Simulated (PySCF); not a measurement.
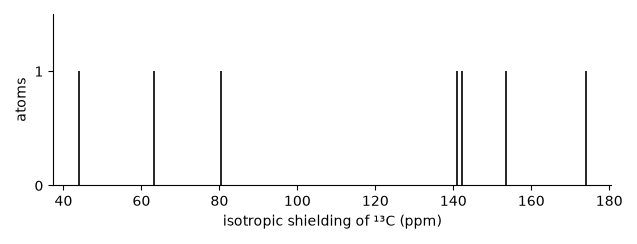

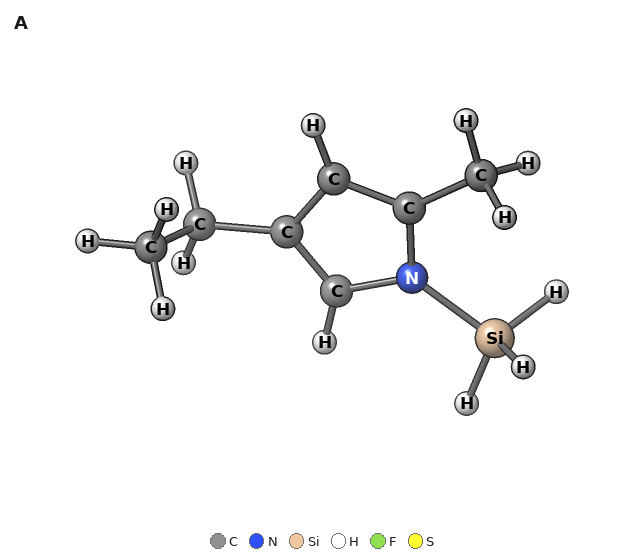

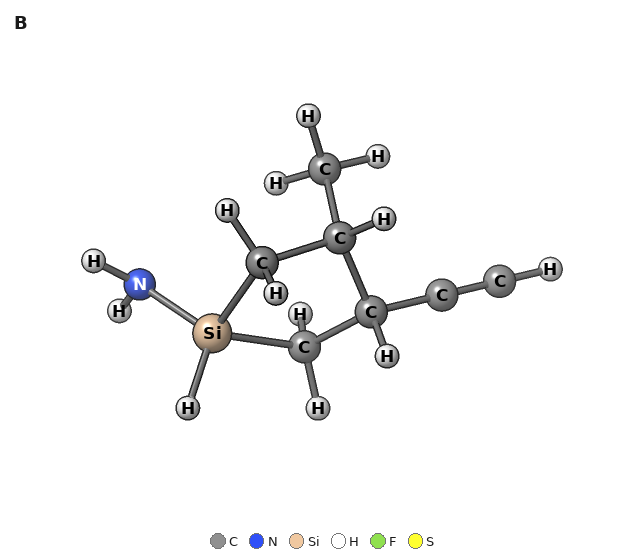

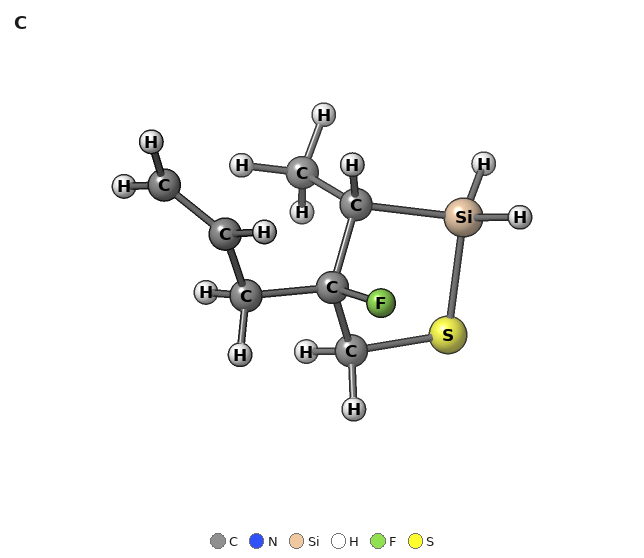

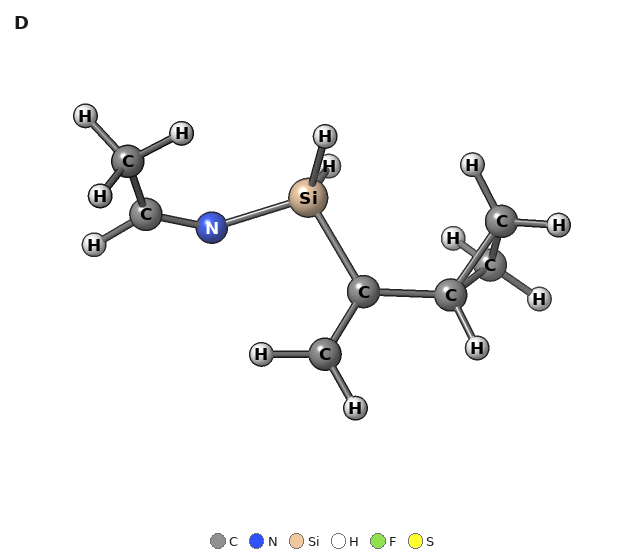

The sticks are computed shieldings of one of the molecules, for one fixed geometry (GFN2-xTB) with near-equal lines merged to their mean. Low shielding means a high chemical shift. Method: GIAO PBE0/pcSseg-1 NMR shielding, non-relativistic, gas phase (PySCF 2.14.0).

Match the spectrum to a structure.

C, `C=CC[C@@]1(F)CS[SiH2][C@H]1C`. Its 7 C atoms give lines at 43.9, 63.2, 80.4, 141.0, 142.3, 153.6, 174.0 ppm.

The geometry is semi-empirical. Around Si such bond lengths and angles can be off by a tenth of an ångström or more and by several degrees, and values that hang on the shape move with them.

Cost: 4 timed runs behind this (PBE0/pcSseg-1 NMR shielding; inputs of 22 to 23 atoms) needed 1.9 to 3.4 min of wall time each, on one thread of Intel Xeon at 2.5 GHz. The hosts were shared, so the times are rough.
